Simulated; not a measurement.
# Si3F: a trial structure relaxed

Where does Si3F go from the start given, RuBr3 type (P6_3/mcm, No. 193)?

Program: an electronic-structure code. Level of theory: DFT PBE, scalar-relativistic, plane waves, PAW. These are calculated values, not measurements.

3 further runs of the same task are left out: 3 set aside as unsound or not needed.

**1. The structure to begin with**

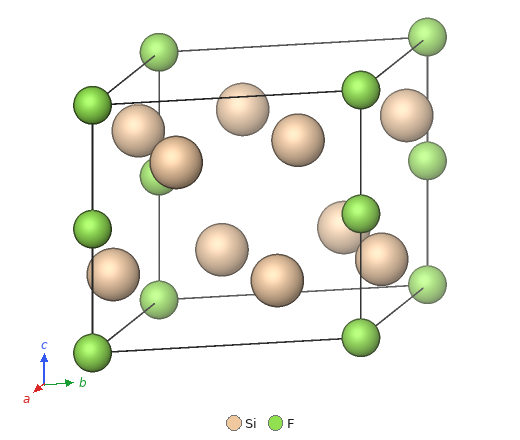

Start, viewed slightly off an axis; silicon light orange, fluorine green. Atoms on the faces are drawn again on the opposite ones.

Coordinates:

```xyz
8
Lattice="5.2964 0.0000 0.0000 -2.6482 4.5868 0.0000 0.0000 0.0000 4.7848" Properties=species:S:1:pos:R:3 pbc="T T T"
Si    0.8249    1.4288    1.1962
Si   -0.8249    1.4288    3.5886
Si    3.6466    0.0000    1.1962
Si    1.8233    3.1580    3.5886
Si   -1.8233    3.1580    1.1962
Si    1.6498    0.0000    3.5886
F     0.0000    0.0000    0.0000
F     0.0000    0.0000    2.3924
```

This is candidate A: RuBr3 type (P6_3/mcm, No. 193).

**2. A first look at the start (candidate A)**

input.yaml reads:

```yaml
crystal:
  lattice:
    - [5.296401323, 0.0, 0.0]
    - [-2.6482006615, 4.5868180943, 0.0]
    - [0.0, 0.0, 4.7847546717]
  atoms:
    - { symbol: Si, position: [0.3115, 0.3115, 0.25] }
    - { symbol: Si, position: [0.0, 0.3115, 0.75] }
    - { symbol: Si, position: [0.6885, 0.0, 0.25] }
    - { symbol: Si, position: [0.6885, 0.6885, 0.75] }
    - { symbol: Si, position: [0.0, 0.6885, 0.25] }
    - { symbol: Si, position: [0.3115, 0.0, 0.75] }
    - { symbol: F, position: [0.0, 0.0, 0.0] }
    - { symbol: F, position: [0.0, 0.0, 0.5] }
basis:
  ecutwfc: 420
kpoints:
  mp_grid: { grid: [6, 6, 4] }
hamiltonian:
  xc: pbe
scf:
  occupations: { method: gaussian, width: 0.1 }
  lower_state_search: "off"
output:
  forces: true
  stress: true
  eigenvalues: true
```

Launch:

```
> dft run input.yaml --threads 1 --pin off --max-ram 2560MiB --backend cpu --events-out ev --progress --plain --runs-dir out
```

The program printed, cut to the lines that bear on the results:

```text
Warning: RAYON_NUM_THREADS=1 ignored (pool sized by the plan → 1); use --threads N
[...]
Pseudopotentials: kind: paw
Pseudopotential: Si, paw, valence charge 4, recommended cutoff 420 eV (normal), Si.paw
Pseudopotential: F, paw, valence charge 7, recommended cutoff 420 eV (normal), F.paw
Functional definition: PBE
[...]
Crystal: 8 atoms, lattice volume = 116.239 Å³
Basis set: ecut = 420 eV, 2265 PW (Γ), exchange–correlation on 72×72×64 points (8 copies of the dense FFT grid, shifted against one another)
Bands: 27, of which v1, the nominal top of the filled ones, is band 19 counted from 1 (18 counted from 0)
Symmetry: 24 space group operations
Space group: P63/mcm (ITA 193), of the structure as read, at distance tolerance 4.9e-5 Å
k-points: 21 of 144
[...]
SCF iter   1: F=—  HF=-5418.218180 eV  |F-HF|=—  |Δ(HF+E_count)|=         —  Δρ=1.25e-2  dr2=3.92e-1  ethr=1.77e-3  ⟨swp⟩=5.9  Hψ=2835  notcnv=0  defer=1
[...]
SCF iter   7: F=-5418.116745 eV  HF=-5418.116745 eV  |F-HF|=2.73e-12  |Δ(HF+E_count)|=   2.31e-8  Δρ=3.06e-6  dr2=1.10e-8  ethr=2.63e-10  ⟨swp⟩=9.9  Hψ=2819  notcnv=0
[...]
SCF converged after 7 iterations
Free energy (F): -5418.116745 eV
[...]
E sigma→0 (E₀):  -5418.108346 eV
Entropy (-TS):   -0.016799 eV (-2.100 meV/atom)
Fermi energy:    9.133171 eV
[...]
--- Forces (eV/Å), atoms counted from 1 ---
  atom   1  Si     2.76395033     4.78730241     0.00000000
  atom   2  Si    -2.76395033     4.78730241     0.00000000
  atom   3  Si    -5.52790067    -0.00000000     0.00000000
  atom   4  Si    -2.76395033    -4.78730241     0.00000000
  atom   5  Si     2.76395033    -4.78730241     0.00000000
  atom   6  Si     5.52790067     0.00000000     0.00000000
  atom   7  F      0.00000000     0.00000000    -0.00000000
  atom   8  F      0.00000000     0.00000000    -0.00000000
[...]
--- Stress (GPa, compression-positive) ---
       25.313529       0.000000       0.000000
        0.000000      25.313529      -0.000000
        0.000000      -0.000000      18.027506
  P = ⅓ Tr σ = 22.8849 GPa (228.849 kbar)
--- Band table (eV; the first three rows and the last of 21) ---
  k-point 0: bands = ["-21.0105", "-19.9832", "-5.4376", "-4.0113", "-4.0113", "-2.1701", "-2.1701", "-1.9242", "-0.3611", "3.1904", "3.1904", "4.1906", "4.8994", "5.8294", "5.9878", "5.9878", "7.3196", "7.3196", "8.2467", "9.3109", "9.3109", "9.6176", "9.6176", "10.5792", "11.4241", [...]
[...]
```

It took 2 s on 1 thread of Intel Xeon 6975P-C (Granite Rapids), shared host; peak memory 0.4 GiB.

The probe gives pressure 22.9 GPa, largest force 5.53 eV/Å, gap on this mesh none (metal). Stress or forces are large, so a loose relaxation on a coarse mesh comes first.

**3. Coarse relaxation (candidate A)**

Changes to input.yaml since step 2:

```diff
@@ -27 +27,6 @@
   eigenvalues: true
+relax:
+  adjacent_minimum: "off"
+  f_tol: 0.04
+  max_steps: 70
+  cell: { stress_tol: 0.4 }
```

Launch:

```
> dft run input.yaml --threads 1 --pin off --max-ram 2560MiB --backend cpu --events-out ev --progress --plain --runs-dir out
```

The program printed:

```text
Warning: RAYON_NUM_THREADS=1 ignored (pool sized by the plan → 1); use --threads N
Engine: dft, x86_64-unknown-linux-gnu
Pseudopotentials: kind: paw
Pseudopotential: Si, paw, valence charge 4, recommended cutoff 420 eV (normal), Si.paw
Pseudopotential: F, paw, valence charge 7, recommended cutoff 420 eV (normal), F.paw
Functional definition: PBE
  parameter kappa = 0.804
  parameter beta = 0.06672455060314922
  exchange = pbe_x(kappa = kappa, mu = beta*pi^2/3)
  correlation = pbe_c(beta = beta)
Crystal: 8 atoms, lattice volume = 116.239 Å³
Basis set: ecut = 420 eV, 2265 PW (Γ), exchange–correlation on 72×72×64 points (8 copies of the dense FFT grid, shifted against one another)
Bands: 27, of which v1, the nominal top of the filled ones, is band 19 counted from 1 (18 counted from 0)
Symmetry: 24 space group operations
Space group: P63/mcm (ITA 193), of the structure as read, at distance tolerance 4.9e-5 Å
k-points: 21 of 144
Non-local potential: Si, projectors of the file, l = 0: 2, l = 1: 2, l = 2: 2
Non-local potential: F, projectors of the file, l = 0: 2, l = 1: 2, l = 2: 1
PAW form: soft (Blöchl's): semilocal exchange-correlation on the pseudo side does not see the compensation charge
PAW one-centre angular grid: Si, 110 points (default); XC on 64 Gauss nodes
PAW one-centre angular grid: F, 110 points (default); XC on 64 Gauss nodes
Initial density: superposition of atomic densities (neutral atoms: chi_scale 0, normalization atom), corrected by the library's trained network
Initial wavefunctions: pseudopotential atomic-orbital guess
Functional: x = pbe(κ = 0.804, μ = 0.2195149727645171), c = pbe(β = 0.06672455060314922)
SCF iter   1: F=—  HF=-5418.218182 eV  |F-HF|=—  |Δ(HF+E_count)|=         —  Δρ=1.25e-2  dr2=3.92e-1  ethr=1.77e-3  ⟨swp⟩=5.9  Hψ=2835  notcnv=0  defer=1
preconditioner: auto → Kerker (q_TF=auto, 2.264 Å⁻¹)  [metal: Δε(μ)=0.038 eV  Ē_g=9.176 eV  σ=0.100 eV  W_gap=0.21  n_scr=20 (ndim 8)  ℏωp=20.1 eV  f_vac=0.000  D(μ)=3.09/eV (n_scr^D=20)]
SCF iter   2: F=—  HF=-5418.144232 eV  |F-HF|=—  |Δ(HF+E_count)|=   7.39e-2  Δρ=6.56e-3  dr2=8.90e-2  ethr=1.03e-3  ⟨swp⟩=2.0  Hψ=822  notcnv=0  defer=33
SCF iter   3: F=—  HF=-5418.122120 eV  |F-HF|=—  |Δ(HF+E_count)|=   2.21e-2  Δρ=2.82e-3  dr2=2.25e-2  ethr=2.34e-4  ⟨swp⟩=2.3  Hψ=925  notcnv=0  defer=33
SCF iter   4: F=—  HF=-5418.116431 eV  |F-HF|=—  |Δ(HF+E_count)|=   5.69e-3  Δρ=7.66e-4  dr2=4.51e-4  ethr=5.91e-5  ⟨swp⟩=2.2  Hψ=759  notcnv=0  defer=33
SCF iter   5: F=—  HF=-5418.116506 eV  |F-HF|=—  |Δ(HF+E_count)|=   7.50e-5  Δρ=1.01e-4  dr2=1.11e-5  ethr=1.19e-6  ⟨swp⟩=2.6  Hψ=907  notcnv=0  defer=35
SCF iter   6: F=—  HF=-5418.116745 eV  |F-HF|=—  |Δ(HF+E_count)|=   2.39e-4  Δρ=2.14e-5  dr2=6.60e-7  ethr=2.91e-8  ⟨swp⟩=2.2  Hψ=951  notcnv=0  defer=42
SCF iter   7: F=-5418.116745 eV  HF=-5418.116745 eV  |F-HF|=5.46e-11  |Δ(HF+E_count)|=   2.31e-8  Δρ=3.06e-6  dr2=1.09e-8  ethr=2.63e-10  ⟨swp⟩=10.0  Hψ=2825  notcnv=0
SCF 1 converged in 7 iterations: F = -5418.116745 eV  dr2 = 1.09e-8
relax step   1: F+E_penalty+E_count = -5418.11674482 eV  Δ(F+E_penalty+E_count) = +0.000e0 eV  max|allowed force component| = 5.528e0 eV/Å  Δτ_max = 0.0000 Å  P = +22.885 GPa  Ω = 116.239 Å³  (7 SCF iters, dr2 threshold 1.00e-7 eV, accepted)
Crystal: 8 atoms, lattice volume = 110.745 Å³
Basis set: ecut = 420 eV, 2121 PW (Γ), exchange–correlation on 72×72×64 points (8 copies of the dense FFT grid, shifted against one another)
Initial density: handed on by an earlier stage of this run
Initial wavefunctions: those handed on with the density
iter 1 solved again at ethr=8.09e-4 eV; its pass at ethr=3.10e-3 eV (dr2=3.07e-1 eV) is discarded
SCF iter   1: F=—  HF=-5422.688876 eV  |F-HF|=—  |Δ(HF+E_count)|=         —  Δρ=1.43e-2  dr2=3.08e-1  ethr=8.09e-4  ⟨swp⟩=1.2  Hψ=3796  notcnv=0
preconditioner: auto → Kerker (q_TF=auto, 2.283 Å⁻¹)  [metal: Δε(μ)=0.088 eV  Ē_g=8.879 eV  σ=0.100 eV  W_gap=0.43  n_scr=20 (ndim 8)  ℏωp=20.6 eV  f_vac=0.000  D(μ)=3.94/eV (n_scr^D=26)]
SCF iter   2: F=—  HF=-5422.635741 eV  |F-HF|=—  |Δ(HF+E_count)|=   5.31e-2  Δρ=8.59e-3  dr2=1.13e-1  ethr=8.09e-4  ⟨swp⟩=1.0  Hψ=567  notcnv=0
SCF iter   3: F=—  HF=-5422.609414 eV  |F-HF|=—  |Δ(HF+E_count)|=   2.63e-2  Δρ=2.80e-3  dr2=4.77e-3  ethr=2.98e-4  ⟨swp⟩=2.1  Hψ=932  notcnv=0
SCF iter   4: F=—  HF=-5422.608456 eV  |F-HF|=—  |Δ(HF+E_count)|=   9.58e-4  Δρ=7.87e-4  dr2=6.07e-4  ethr=1.26e-5  ⟨swp⟩=2.0  Hψ=928  notcnv=0
SCF iter   5: F=—  HF=-5422.608511 eV  |F-HF|=—  |Δ(HF+E_count)|=   5.50e-5  Δρ=7.44e-5  dr2=6.65e-6  ethr=1.60e-6  ⟨swp⟩=2.0  Hψ=990  notcnv=0  defer=1
SCF iter   6: F=-5422.608511 eV  HF=-5422.608511 eV  |F-HF|=8.06e-8  |Δ(HF+E_count)|=   2.77e-7  Δρ=2.13e-5  dr2=5.77e-7  ethr=2.11e-9  ⟨swp⟩=7.4  Hψ=2697  notcnv=0
SCF 2 converged in 6 iterations: F = -5422.608511 eV  dr2 = 5.77e-7
relax step   2: F+E_penalty+E_count = -5422.60851131 eV  Δ(F+E_penalty+E_count) = -4.492e0 eV  max|allowed force component| = 3.349e0 eV/Å  Δτ_max = 0.1943 Å  P = +11.400 GPa  Ω = 110.745 Å³  energy of the carried Pulay correction = +6.278e-3 eV  (6 SCF iters, dr2 threshold 8.00e-7 eV, accepted)
Crystal: 8 atoms, lattice volume = 106.624 Å³
Basis set: ecut = 420 eV, 2085 PW (Γ), exchange–correlation on 72×72×64 points (8 copies of the dense FFT grid, shifted against one another)
iter 1 solved again at ethr=7.30e-4 eV; its pass at ethr=3.10e-3 eV (dr2=2.77e-1 eV) is discarded
SCF iter   1: F=—  HF=-5425.308951 eV  |F-HF|=—  |Δ(HF+E_count)|=         —  Δρ=1.49e-2  dr2=2.78e-1  ethr=7.30e-4  ⟨swp⟩=1.1  Hψ=3724  notcnv=0
preconditioner: auto → Kerker (q_TF=auto, 2.297 Å⁻¹)  [metal: Δε(μ)=0.088 eV  Ē_g=8.549 eV  σ=0.100 eV  W_gap=0.44  n_scr=20 (ndim 8)  ℏωp=21.0 eV  f_vac=0.000  D(μ)=2.53/eV (n_scr^D=20)]
SCF iter   2: F=—  HF=-5425.259683 eV  |F-HF|=—  |Δ(HF+E_count)|=   4.93e-2  Δρ=8.96e-3  dr2=1.02e-1  ethr=7.30e-4  ⟨swp⟩=1.0  Hψ=567  notcnv=0
SCF iter   3: F=—  HF=-5425.233802 eV  |F-HF|=—  |Δ(HF+E_count)|=   2.59e-2  Δρ=2.12e-3  dr2=3.07e-3  ethr=2.68e-4  ⟨swp⟩=2.6  Hψ=910  notcnv=0
SCF iter   4: F=—  HF=-5425.233237 eV  |F-HF|=—  |Δ(HF+E_count)|=   5.65e-4  Δρ=6.73e-4  dr2=3.81e-4  ethr=8.07e-6  ⟨swp⟩=2.0  Hψ=933  notcnv=0
SCF iter   5: F=—  HF=-5425.233020 eV  |F-HF|=—  |Δ(HF+E_count)|=   2.17e-4  Δρ=1.30e-4  dr2=1.63e-5  ethr=1.00e-6  ⟨swp⟩=2.0  Hψ=924  notcnv=0
SCF iter   6: F=-5425.233019 eV  HF=-5425.233019 eV  |F-HF|=3.53e-8  |Δ(HF+E_count)|=   6.60e-7  Δρ=1.74e-5  dr2=2.87e-7  ethr=2.11e-9  ⟨swp⟩=4.8  Hψ=2796  notcnv=0
SCF 3 converged in 6 iterations: F = -5425.233019 eV  dr2 = 2.87e-7
relax step   3: F+E_penalty+E_count = -5425.23301939 eV  Δ(F+E_penalty+E_count) = -2.625e0 eV  max|allowed force component| = 1.666e0 eV/Å  Δτ_max = 0.1946 Å  P = +5.973 GPa  Ω = 106.624 Å³  energy of the carried Pulay correction = +1.119e-2 eV  (6 SCF iters, dr2 threshold 8.00e-7 eV, accepted)
[... 11 lines left out ...]
relax step   4: F+E_penalty+E_count = -5426.11258069 eV  Δ(F+E_penalty+E_count) = -8.796e-1 eV  max|allowed force component| = 9.737e-2 eV/Å  Δτ_max = 0.1878 Å  P = +6.315 GPa  Ω = 104.870 Å³  energy of the carried Pulay correction = +1.334e-2 eV  (6 SCF iters, dr2 threshold 8.00e-7 eV, accepted)
[... 11 lines left out ...]
relax step   5: F+E_penalty+E_count = -5426.22788251 eV  Δ(F+E_penalty+E_count) = -1.153e-1 eV  max|allowed force component| = 1.257e-2 eV/Å  Δτ_max = 0.0200 Å  P = +1.303 GPa  Ω = 110.096 Å³  energy of the carried Pulay correction = +7.040e-3 eV  (6 SCF iters, dr2 threshold 8.00e-7 eV, accepted)
[... 11 lines left out ...]
relax step   6: F+E_penalty+E_count = -5426.23421886 eV  Δ(F+E_penalty+E_count) = -6.336e-3 eV  max|allowed force component| = 3.219e-2 eV/Å  Δτ_max = 0.0008 Å  P = -0.331 GPa  Ω = 112.019 Å³  energy of the carried Pulay correction = +4.796e-3 eV  (6 SCF iters, dr2 threshold 8.00e-7 eV, accepted)
[... 11 lines left out ...]
relax step   7: F+E_penalty+E_count = -5426.23748614 eV  Δ(F+E_penalty+E_count) = -3.267e-3 eV  max|allowed force component| = 3.996e-3 eV/Å  Δτ_max = 0.0025 Å  P = -0.030 GPa  Ω = 111.653 Å³  energy of the carried Pulay correction = +5.220e-3 eV  (6 SCF iters, dr2 threshold 8.00e-7 eV, accepted)
Basis set: ecut = 420 eV, 2159 PW (Γ), exchange–correlation on 72×72×72 points (8 copies of the dense FFT grid, shifted against one another)
Initial wavefunctions: pseudopotential atomic-orbital guess (no wavefunctions were taken with the density)
iter 1 solved again at ethr=1.79e-7 eV; its pass at ethr=3.10e-3 eV (dr2=6.80e-5 eV) is discarded
SCF iter   1: F=—  HF=-5426.232736 eV  |F-HF|=—  |Δ(HF+E_count)|=         —  Δρ=2.20e-4  dr2=7.69e-6  ethr=1.79e-7  ⟨swp⟩=3.0  Hψ=4409  notcnv=0
preconditioner: auto → Kerker (q_TF=auto, 2.280 Å⁻¹)  [metal: Δε(μ)=0.083 eV  Ē_g=7.748 eV  σ=0.100 eV  W_gap=0.44  n_scr=20 (ndim 8)  ℏωp=20.5 eV  f_vac=0.000  D(μ)=2.08/eV (n_scr^D=8)]
SCF iter   2: F=—  HF=-5426.232612 eV  |F-HF|=—  |Δ(HF+E_count)|=   1.25e-4  Δρ=9.97e-5  dr2=1.37e-6  ethr=2.02e-8  ⟨swp⟩=2.0  Hψ=912  notcnv=0
SCF iter   3: F=—  HF=-5426.232612 eV  |F-HF|=—  |Δ(HF+E_count)|=   1.76e-7  Δρ=1.81e-5  dr2=8.00e-8  ethr=3.61e-9  ⟨swp⟩=2.0  Hψ=878  notcnv=0
iter 4 did not close the SCF: its close was put off for the readings that it lacked (scf_convergence_deferred on its scf_iter line)
SCF iter   4: F=-5426.232612 eV  HF=-5426.232612 eV  |F-HF|=1.52e-10  |Δ(HF+E_count)|=   8.98e-8  Δρ=9.87e-7  dr2=6.35e-10  ethr=2.10e-10  ⟨swp⟩=2.9  Hψ=1039  notcnv=0
iter 5 did not close the SCF: its close was put off for the readings that it lacked (scf_convergence_deferred on its scf_iter line)
SCF iter   5: F=-5426.232612 eV  HF=-5426.232612 eV  |F-HF|=7.00e-11  |Δ(HF+E_count)|=  3.37e-11  Δρ=2.23e-7  dr2=9.66e-11  ethr=1.67e-12  ⟨swp⟩=2.1  Hψ=898  notcnv=0
SCF iter   6: F=-5426.232612 eV  HF=-5426.232612 eV  |F-HF|=3.64e-12  |Δ(HF+E_count)|=  1.09e-11  Δρ=4.30e-8  dr2=3.32e-12  ethr=1.00e-12  ⟨swp⟩=2.0  Hψ=1507  notcnv=0
SCF 8 converged in 6 iterations: F = -5426.232612 eV  dr2 = 3.32e-12
relax step   8: F+E_penalty+E_count = -5426.23261167 eV  Δ(F+E_penalty+E_count) = +4.874e-3 eV  max|allowed force component| = 4.057e-3 eV/Å  Δτ_max = 0.0000 Å  P = -0.070 GPa  Ω = 111.653 Å³  stress off target by 2.00e-1 GPa  SCF on the basis re-selected at this cell (its energy is not comparable with the rows above)  (6 SCF iters)
basis re-selected at this cell: Δ(F+E_penalty+E_count) = +4.874e-3 eV, ΔP = -0.040 GPa vs the last step (what re-selecting the basis moved, of the pressure what is left beyond the Pulay correction that the steps carried, after the strain that the cell walked since its last selection, with what the two solves' SCF thresholds leave and, on support functions, any second-order correction that the steps lacked; it is no measure of the basis error at this ecutwfc). The dense FFT grid was sized anew with the basis: this SCF ran on 36×36×36 points, the steps before it on 36×36×32, so part of this shift can come from that change (see relax.cell in the input reference). This SCF's stress stands 2.00e-1 GPa from its target on what of the cell is left free (relax.cell.stress_tol is 4.00e-1 GPa) and its largest allowed force component is 4.06e-3 eV/Å (relax.f_tol is 4.00e-2 eV/Å): within both
SCF converged after 6 iterations
Free energy (F): -5426.232612 eV
Harris-Foulkes:  -5426.232612 eV  (|F-HF|=3.64e-12)
Internal energy: -5426.222232 eV  (E = F + TS)
E sigma→0 (E₀):  -5426.227422 eV
Entropy (-TS):   -0.010380 eV (-1.297 meV/atom)
Fermi energy:    8.492684 eV
--- Per-component energies (eV) ---
  E_band       = 63.627709
  E_kinetic    = 648.819368
  E_local      = -1430.583237  (includes V_loc(G=0)·N_el)
  E_nonlocal   = 299.652009
  E_hartree    = 586.233166
  E_xc         = -490.493007
  E_vxc        = -484.669874  (∫ρ·V_xc dr)
  E_paw        = -3472.630344  (= ΣΔE_a)
  E_vpaw       = -142.060941  (= ΣTr[D̂ρ^β])
  E_aug_tail   = 0.004104  (compensation charges beyond the density's cutoff)
  E_ewald      = -1567.224291
  E_smearing   = -0.010380  (= −TS)
  E_closure    = 0.000000  (closes the sum)
  Σ components = -5426.232612   (vs F -5426.232612, Δ=0.00e0)
--- Forces (eV/Å), atoms counted from 1 ---
  atom   1  Si     0.00202860     0.00351364    -0.00000000
  atom   2  Si    -0.00202860     0.00351364     0.00000000
  atom   3  Si    -0.00405720    -0.00000000    -0.00000000
  atom   4  Si    -0.00202860    -0.00351364     0.00000000
  atom   5  Si     0.00202860    -0.00351364    -0.00000000
  atom   6  Si     0.00405720    -0.00000000     0.00000000
  atom   7  F     -0.00000000     0.00000000     0.00000000
  atom   8  F     -0.00000000     0.00000000     0.00000000
  max |Σ_I F_I| component: 3.93e-17 eV/Å
--- Stress (GPa, compression-positive) ---
       -0.005458       0.000000       0.000000
        0.000000      -0.005458       0.000000
        0.000000       0.000000      -0.199698
  P = ⅓ Tr σ = -0.0702 GPa (-0.702 kbar)
--- Band table (eV; the first three rows and the last of 21) ---
  k-point 0: bands = ["-14.8355", "-14.0223", "-3.8084", "0.5624", "1.4689", "1.4689", "1.5673", "1.5673", "2.3801", "2.9457", "3.5901", "3.8408", "3.8408", "6.0144", "6.7526", "7.1859", "7.1859", "7.7873", "7.7873", "8.0385", "8.0385", "8.9338", "8.9338", "10.7139", "11.6975", "13.6091", "13.6091"]
  k-point 1: bands = ["-14.7260", "-14.1520", "-3.4409", "-0.6900", "1.7294", "1.7294", "1.9399", "1.9399", "2.7418", "2.9049", "3.4007", "3.4007", "5.0071", "5.0071", "5.3561", "5.4624", "6.0221", "7.9211", "7.9211", "8.6785", "8.6785", "10.8048", "10.8048", "12.2030", "12.7608", "13.9821", "14.3252"]
  k-point 2: bands = ["-14.4490", "-14.4490", "-2.3594", "-2.3594", "2.4007", "2.4007", "2.4007", "2.4007", "3.1880", "3.1880", "3.1880", "3.1880", "3.8082", "3.8082", "4.0095", "4.0095", "8.2509", "8.2509", "8.2509", "8.2509", "9.7674", "9.7674", "13.3131", "13.3131", "14.2218", "14.2218", "14.2218"]
  k-point 20: bands = ["-14.4405", "-14.4405", "-1.1738", "-1.1738", "-1.1738", "-1.1738", "1.8570", "1.8570", "3.8097", "3.8097", "3.8097", "3.8097", "4.3293", "4.3293", "7.9898", "7.9898", "7.9898", "7.9898", "9.2926", "9.2926", "10.5723", "10.5723", "10.5723", "10.5723", "12.4943", "12.4943", "13.8227"]
--- Relaxed structure (7 steps of the walk, 7 accepted, 1 SCFs on fresh bases) ---
  F+E_penalty+E_count = -5426.23261167 eV   max|allowed force component| = 4.057e-3 eV/Å   (the final SCF, on the basis selected at the relaxed cell)
  cell:  # Å, volume = 111.6530 Å³
    - [5.188795327957433, 3.622870141275117e-33, -6.96705796399061e-35]
    - [-2.5943976639787163, 4.493628569049145, 4.667043887680239e-36]
    - [-6.294021375730723e-35, -3.1470106878653634e-35, 4.788581075773821]
  atoms:
    - { symbol: Si, position: [0.4247846963114358, 0.4247846963114357, 0.25] }
    - { symbol: Si, position: [-2.7755575615628914e-17, 0.4247846963114357, 0.75] }
    - { symbol: Si, position: [0.5752153036885642, 8.864005642274276e-21, 0.25] }
    - { symbol: Si, position: [0.5752153036885641, 0.5752153036885641, 0.75] }
    - { symbol: Si, position: [-1.1102230246251565e-16, 0.575215303688564, 0.25] }
    - { symbol: Si, position: [0.4247846963114358, 8.864005642273895e-21, 0.75] }
    - { symbol: F, position: [1.967045425566796e-18, 8.8640056422744e-21, 2.3479973610156437e-34] }
    - { symbol: F, position: [1.9670454255667964e-18, 8.864005642273811e-21, 0.5] }
```

It took 21 s on 1 thread of Intel Xeon 6975P-C (Granite Rapids), shared host; peak memory 0.41 GiB.

Step by step:

| step | E - E(step 1) (eV/cell) | largest force component (eV/Å) | pressure (GPa) | volume (Å³) |
| --- | --- | --- | --- | --- |
| 1 | 0.0000 | 5.5279 | 22.88 | 116.24 |
| 2 | -4.4918 | 3.3494 | 11.40 | 110.75 |
| 3 | -7.1163 | 1.6663 | 5.97 | 106.62 |
| 4 | -7.9958 | 0.0974 | 6.32 | 104.87 |
| 5 | -8.1111 | 0.0126 | 1.30 | 110.10 |
| 6 | -8.1175 | 0.0322 | -0.33 | 112.02 |
| 7 | -8.1207 | 0.0040 | -0.03 | 111.65 |
| 8 | -8.1159 | 0.0041 | -0.07 | 111.65 |

Step 1 is the start. Step 8 repeats the geometry before it on a plane-wave basis chosen anew for that cell, so its energy need not be comparable with the rows above.

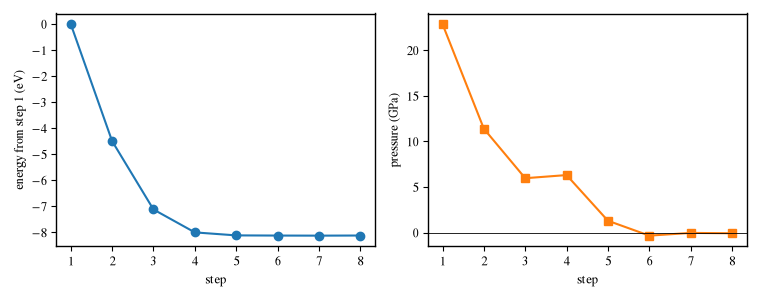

Energy and pressure along the relaxation.

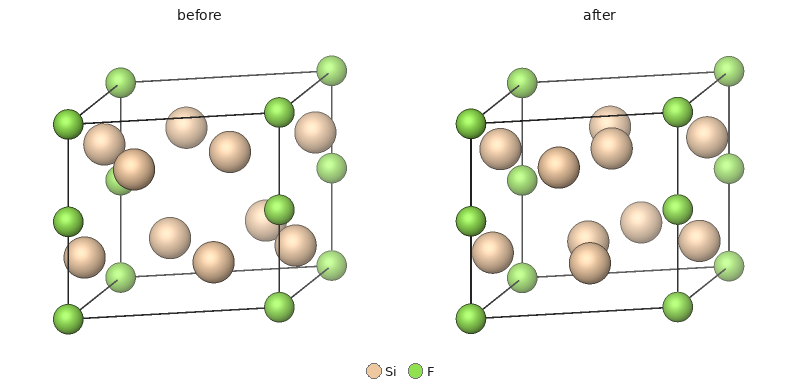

The structure before (left) and after (right) the relaxation, drawn at the same scale.

|  | before | after | change |
| --- | --- | --- | --- |
| a (Å) | 5.296 | 5.189 | -2.0 % |
| b (Å) | 5.296 | 5.189 | -2.0 % |
| c (Å) | 4.785 | 4.789 | +0.1 % |
| volume (Å³/atom) | 14.53 | 13.96 | -3.9 % |
| shortest distance (Å) | 2.038 | 2.394 | +17.5 % |
| space group (0.01 Å) | P6_3/mcm | P6_3/mcm | same |

Forces and stress were held to the start's 24 operations: a distortion of lower symmetry was not tested.

[end of part 1 of 2]
